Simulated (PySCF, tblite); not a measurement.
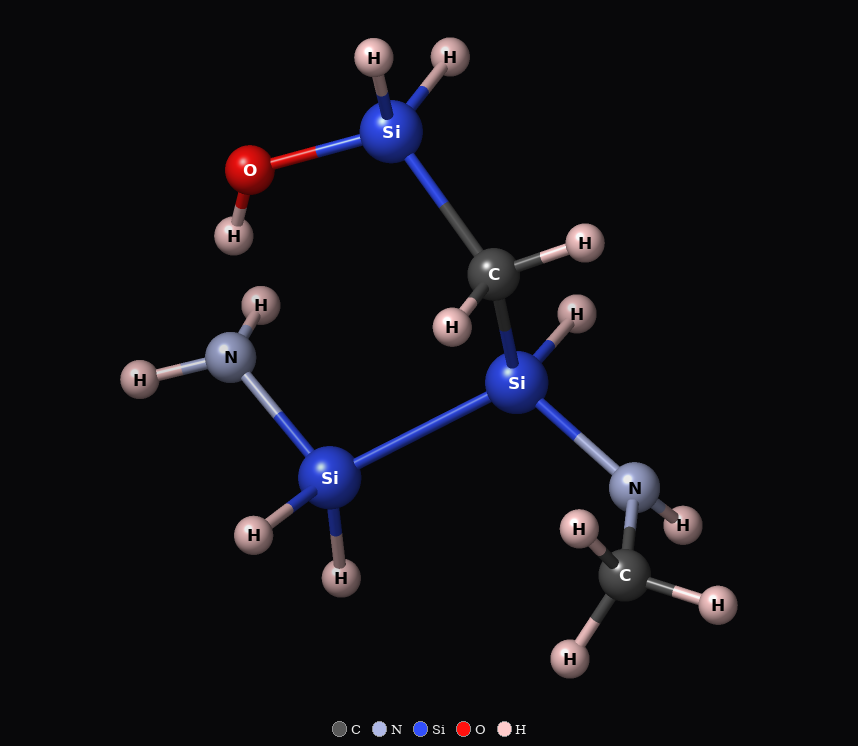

Ball-and-stick drawing of a structure.

The geometry was computed by an optimisation with GFN2-xTB. A GFN2-xTB frequency run at this geometry shows a minimum.

What does the picture show?

Formula C2H14N2OSi3. Its SMILES string is `CN[Si@H](C[SiH2]O)[SiH2]N`. It has no ring. Among its groups: Si–H bond, Si–O bond, Si–N bond. The point group is C1. Coordination, clear cases only: 2 C tetrahedral; 3 Si tetrahedral; 1 O bent.

More results for the same structure follow; atom numbers are the same in all pictures, views and colours differ.

### Charges

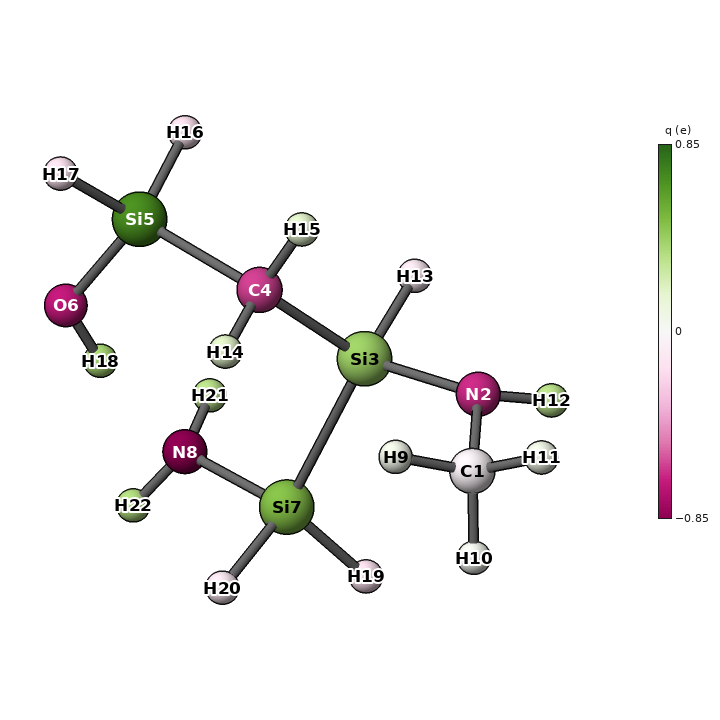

Atoms are coloured by their ESP-fitted charges. A GFN2-xTB frequency run at this geometry shows a minimum. Method: PBE0/pcSseg-1, gas phase (PySCF 2.14.0).

**Which atom carries the highest charge (most positive or least negative)?**

Si5 (0.69 e).

**And the lowest?**

N8 (−0.85 e).

Give the ESP-fitted charges atom by atom.

```json
{"atom": "C1", "value (e)": "−0.04"}
{"atom": "N2", "value (e)": "−0.65"}
{"atom": "Si3", "value (e)": "0.41"}
{"atom": "C4", "value (e)": "−0.61"}
{"atom": "Si5", "value (e)": "0.69"}
{"atom": "O6", "value (e)": "−0.69"}
{"atom": "Si7", "value (e)": "0.49"}
{"atom": "N8", "value (e)": "−0.85"}
{"atom": "H9", "value (e)": "0.06"}
{"atom": "H10", "value (e)": "0.04"}
{"atom": "H11", "value (e)": "0.08"}
{"atom": "H12", "value (e)": "0.33"}
{"atom": "H13", "value (e)": "−0.10"}
{"atom": "H14", "value (e)": "0.18"}
{"atom": "H15", "value (e)": "0.17"}
{"atom": "H16", "value (e)": "−0.16"}
{"atom": "H17", "value (e)": "−0.14"}
{"atom": "H18", "value (e)": "0.38"}
{"atom": "H19", "value (e)": "−0.16"}
{"atom": "H20", "value (e)": "−0.10"}
{"atom": "H21", "value (e)": "0.32"}
{"atom": "H22", "value (e)": "0.35"}
```

### Bond orders

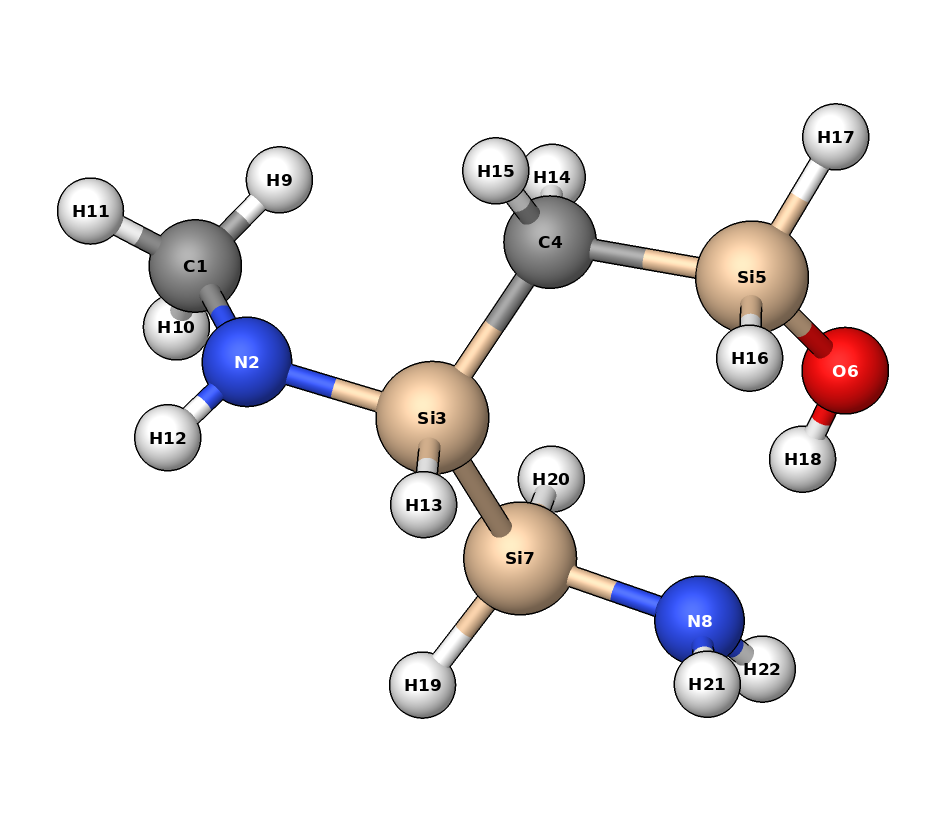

Every bond is drawn as one stick. A GFN2-xTB frequency run at this geometry shows a minimum. Level of theory: PBE0/pcSseg-1 (PySCF 2.14.0).

List the Mayer bond orders of C1–N2, N2–Si3, Si3–C4, Si3–Si7, C4–Si5, Si5–O6, Si7–N8 (bonds between heavy atoms, one of each equivalent set).

```csv
bond,Mayer order,length (Å)
C1–N2,0.98,1.443
N2–Si3,0.99,1.734
Si3–C4,0.92,1.901
Si3–Si7,0.88,2.321
C4–Si5,0.87,1.904
Si5–O6,1.08,1.615
Si7–N8,0.90,1.750
```

### NMR shielding

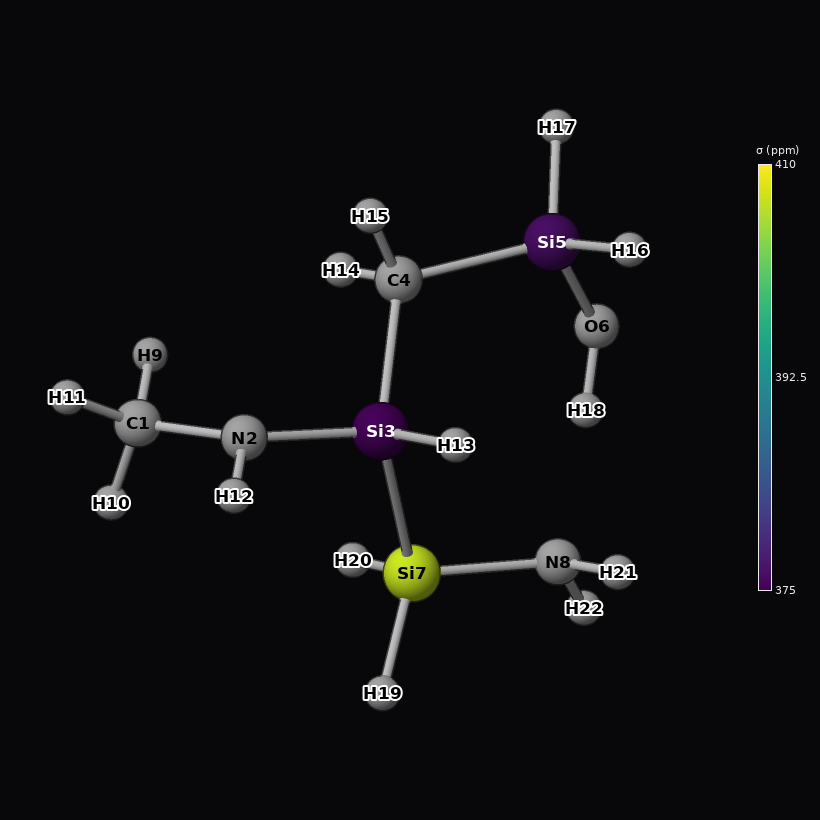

Atoms are coloured by their isotropic NMR shieldings (Si only, the others grey). A GFN2-xTB frequency run at this geometry shows a minimum. Level of theory: GIAO PBE0/pcSseg-1 NMR shielding, non-relativistic, gas phase (PySCF 2.14.0).

Give the isotropic NMR shieldings of the Si atoms atom by atom.

```csv
atom,σ (ppm)
Si3,375.4
Si5,376.3
Si7,406.9
```

The geometry is semi-empirical. Around Si such bond lengths and angles can be off by a tenth of an ångström or more and by several degrees, and values that hang on the shape move with them.

Wall-clock with 22 atoms in the input: PBE0/pcSseg-1 NMR shielding in PySCF, 56 s, on one thread of Arm Neoverse V2. The hosts were shared with other jobs, which can slow a run.
